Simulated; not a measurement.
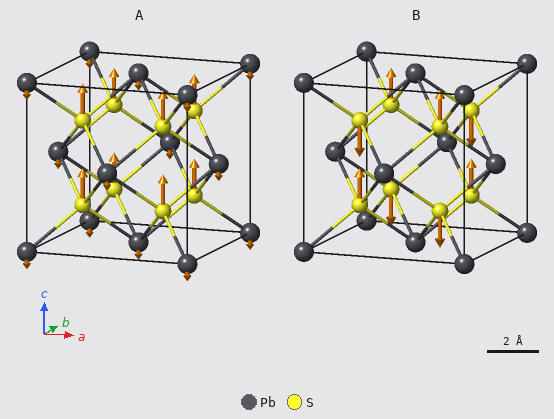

Modes of crystalline PbS$_{2}$ (a generated structure) at a fixed volume, space group Fm-3m (No. 225), at the zone centre (one member of each degenerate set). The orange arrows are the displacements of the atoms (eigenvector over the root of the mass), of arbitrary overall length and sign. The picture is a ball-and-stick view of the conventional cell (4 times the calculation's cell), seen slightly off an axis. Lengths and directions refer to the drawn axes.

Level of theory: DFT PBE, spin-orbit coupling, plane waves, PAW.

The frequencies depend somewhat on the k-mesh and the smearing.

**Give the symmetry species and the selection rules of each.**

A is T₁u, infrared-active by symmetry (96 cm⁻¹). B is T₂g, Raman-active by symmetry (127 cm⁻¹). The crystal has a centre of inversion, so no mode is both. In a metal the free carriers screen the infrared response.

Cost: the PBE phonon run with spin-orbit coupling behind this took 9.9 min of wall time on one thread of Intel Xeon Platinum 8259CL (Skylake/Cascade Lake), with a peak memory of 2.2 GiB. The host was shared, so the time is rough. The program was a development build.
